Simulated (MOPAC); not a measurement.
**C6H12O (cyclohexanol) at RM1**

What is the vertical ionisation energy of C6H12O (cyclohexanol) at RM1? 

Program for the calculation: MOPAC 23.2.5.

3 further runs of the same task are left out: 3 set aside as unsound or not needed.

**1. The molecule**

C6H12O: 19 atoms, total charge 0, spin state singlet. As SMILES, `OC1CCCCC1`. Geometry: optimised at RM1. This is one conformer, not always the lowest.

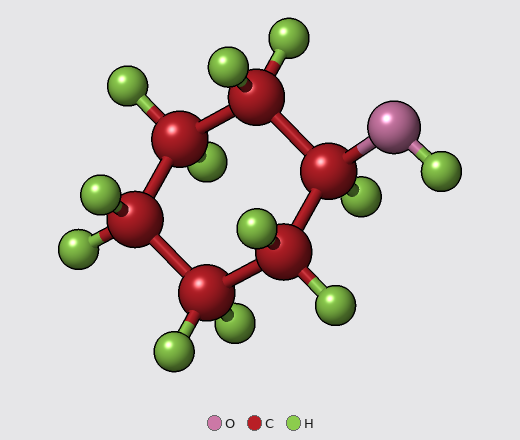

Viewed from a chosen angle; oxygen pink, carbon red, hydrogen green.

**2. The harmonic vibrations at RM1**

Input file mol.mop:

```
rm1 thermo(298,398,100) force threads=1 aux(precision=6)
C6H12O frequencies

O     -1.871056 1    -0.834399 1     1.550286 1
C     -1.162439 1    -0.239801 1     0.498976 1
C     -0.343063 1    -1.374222 1    -0.130724 1
C      0.507012 1    -0.818391 1    -1.265257 1
C      1.434943 1     0.274185 1    -0.748393 1
C      0.625977 1     1.398196 1    -0.112546 1
C     -0.226971 1     0.858592 1     1.026932 1
H     -2.414732 1    -0.153867 1     1.956454 1
H     -1.868565 1     0.193210 1    -0.263061 1
H      0.291822 1    -1.869474 1     0.633891 1
H     -1.015566 1    -2.177704 1    -0.497448 1
H     -0.135786 1    -0.429508 1    -2.083338 1
H      1.094065 1    -1.633422 1    -1.738822 1
H      2.159851 1    -0.144244 1    -0.018531 1
H      2.065795 1     0.669404 1    -1.572261 1
H      1.299736 1     2.199929 1     0.256858 1
H     -0.009748 1     1.899216 1    -0.873280 1
H      0.410896 1     0.463560 1     1.845173 1
H     -0.809402 1     1.678165 1     1.497788 1
```

Command:

```
$ mopac mol.mop
```

mol.out:

```text
MOPAC v23.2.5
RM1 CALCULATION RESULTS
[...]
           Empirical Formula: C6 H12 O  =    19 atoms
      MOLECULAR POINT GROUP   :   C1
[...]
 DIPOLE           X         Y         Z       TOTAL
 POINT-CHG.     1.028    -0.359    -0.037     1.089
 HYBRID         0.108    -0.697    -0.047     0.707
 SUM            1.136    -1.055    -0.084     1.553
          GRADIENT NORM =   0.01829
[...]
          ZERO POINT ENERGY     107.191 KCAL/MOL
[...]
 FREQUENCY           157.43         C  4 -- C  5         +10.2% (275.1%)      0.0%
[...]
 FREQUENCY           228.63         C  3 -- C  4         +12.9% (228.5%)      0.0%
[...]
 FREQUENCY          3001.10         C  5 -- H 15         +24.6% ( 49.1%)     98.1%
[...]
 FREQUENCY          3003.25         C  7 -- H 18         +31.1% ( 55.2%)     96.9%
[...]
 FREQUENCY          3007.36         C  3 -- H 11         +48.7% ( 69.1%)     97.3%
[...]
 FREQUENCY          3338.21         O  1 -- H  8         +99.5% (100.0%)    100.0%
[...]
   TEMP. (K)   PARTITION FUNCTION   H.O.F.    ENTHALPY  HEAT CAPACITY ENTROPY
                                   KCAL/MOL   CAL/MOLE    CAL/K/MOL  CAL/K/MOL
 298.00  VIB.     0.9465D+01                  2408.6807    20.6047    12.5492
         ROT.     0.2165D+06                   888.2803     2.9808    27.3944
         INT.     0.2049D+07                  3296.9610    23.5855    39.9435
         TRA.     0.9691D+27                  1480.4672     4.9680    39.7205
         TOT.                      -73.034    4777.4281    28.5535    79.6641
 298.00  VIB.     0.9465D+01                  2408.6807    20.6047    12.5492
         ROT.     0.2165D+06                   888.2803     2.9808    27.3944
[...]
           FORCE CONSTANT IN CARTESIAN COORDINATES (Millidynes/A)
    ATOM   CHEMICAL       X               Y               Z
   NUMBER   SYMBOL  FORCE CONSTANT  FORCE CONSTANT  FORCE CONSTANT
      1       O        9.396302        7.368242        0.668535
      2       C       10.516893        8.047907        7.630139
      3       C        8.233217        7.810659        7.928584
      4       C        7.890072        8.104096        7.891705
      5       C        8.174957        7.779377        7.907557
      6       C        7.945918        8.015325        7.927838
      7       C        8.126761        8.032494        7.696020
      8       H        1.540322        5.663088        0.054701
      9       H        1.264126        1.543436        3.301247
     10       H        1.488237        1.737029        3.194471
[...]
 * JOB ENDED NORMALLY *
[...]
```

It took 0.68 s on 1 thread of Intel Xeon Platinum 8259CL at 2.50GHz (Skylake/Cascade Lake), shared host.

**3. The doublet cation: a single-point energy at RM1**

Input file run.mop:

```
RM1 CHARGE=1 1SCF UHF DOUBLET DISP THREADS=1 AUX(PRECISION=6)
C6H12O

O -1.871056 1 -0.834399 1 1.550286 1
C -1.162439 1 -0.239801 1 0.498976 1
C -0.343063 1 -1.374222 1 -0.130724 1
C 0.507012 1 -0.818391 1 -1.265257 1
C 1.434943 1 0.274185 1 -0.748393 1
C 0.625977 1 1.398196 1 -0.112546 1
C -0.226971 1 0.858592 1 1.026932 1
H -2.414732 1 -0.153867 1 1.956454 1
H -1.868565 1 0.193210 1 -0.263061 1
H 0.291822 1 -1.869474 1 0.633891 1
H -1.015566 1 -2.177704 1 -0.497448 1
H -0.135786 1 -0.429508 1 -2.083338 1
H 1.094065 1 -1.633422 1 -1.738822 1
H 2.159851 1 -0.144244 1 -0.018531 1
H 2.065795 1 0.669404 1 -1.572261 1
H 1.299736 1 2.199929 1 0.256858 1
H -0.009748 1 1.899216 1 -0.873280 1
H 0.410896 1 0.463560 1 1.845173 1
H -0.809402 1 1.678165 1 1.497788 1
```

Command:

```
$ mopac run.mop
```

run.out, shortened:

```text
MOPAC v23.2.5
RM1 CALCULATION RESULTS
[...]
           Empirical Formula: C6 H12 O  =    19 atoms
      MOLECULAR POINT GROUP   :   C1
[...]
     SCF FIELD WAS ACHIEVED
[...]
                              SUM =        159.06937 KCAL/MOL = FINAL HEAT OF FORMATION
          TOTAL ENERGY            =      -1230.03259 EV
          ELECTRONIC ENERGY       =      -5716.07904 EV
          CORE-CORE REPULSION     =       4486.04644 EV
          COSMO AREA              =        142.06 SQUARE ANGSTROMS
          COSMO VOLUME            =        138.87 CUBIC ANGSTROMS
          IONIZATION POTENTIAL    =         15.470407 EV
          ALPHA SOMO LUMO (EV)    =        -15.482 -4.010
          BETA  SOMO LUMO (EV)    =        -15.470 -9.413
          NO. OF ALPHA ELECTRONS  =         21
          NO. OF BETA  ELECTRONS  =         20
          MOLECULAR WEIGHT        =        100.1602         POINT GROUP:  C1
[...]
                             CARTESIAN COORDINATES
   1    O       -1.871056000    -0.834399000     1.550286000
[...]
              NET ATOMIC CHARGES AND DIPOLE CONTRIBUTIONS
  ATOM NO.   TYPE          CHARGE      No. of ELECS.   s-Pop       p-Pop
    1          O           0.063575        5.9364     1.85533     4.08110
    2          C          -0.015843        4.0158     1.23420     2.78165
    3          C          -0.154040        4.1540     1.18124     2.97280
    4          C          -0.130233        4.1302     1.17003     2.96021
    5          C          -0.139270        4.1393     1.17118     2.96809
    6          C          -0.133421        4.1334     1.17316     2.96026
    7          C          -0.102477        4.1025     1.19231     2.91017
    8          H           0.272971        0.7270     0.72703
    9          H           0.228199        0.7718     0.77180
   10          H           0.127036        0.8730     0.87296
   11          H           0.124147        0.8759     0.87585
   12          H           0.085676        0.9143     0.91432
[...]
 DIPOLE           X         Y         Z       TOTAL
 POINT-CHG.    -3.291     0.461     2.068     3.914
 HYBRID        -0.777     0.419     0.407     0.972
 SUM           -4.068     0.880     2.475     4.843
[...]
                    (S**2)  =    0.757381
[...]
 * JOB ENDED NORMALLY *
[...]
```

Wall time 0.06 s (1 thread of Intel Xeon Platinum 8259CL at 2.50GHz (Skylake/Cascade Lake), shared host).

**4. Summary of results**

Level: RM1.

```
                                          quantity           value
                     run 2, RM1: heat of formation  -73.0 kcal/mol
            run 2, RM1: lowest harmonic wavenumber        157 cm⁻¹
           run 2, RM1: highest harmonic wavenumber       3338 cm⁻¹
                     run 2, RM1: zero-point energy    448.5 kJ/mol
                      doublet cation: total energy    -45.20286 Eh
        doublet cation: HOMO energy (over α and β)       -15.47 eV
        doublet cation: LUMO energy (over α and β)        -9.41 eV
                 doublet cation: heat of formation  159.1 kcal/mol
                              doublet cation: ⟨S²⟩           0.757
vertical ionisation energy (to the doublet cation)       10.065 eV
```

In words: Removing an electron at fixed nuclei costs 10.06 eV (232 kcal/mol). All 51 modes (run 2, RM1) are real, so the shape is a minimum at this level.
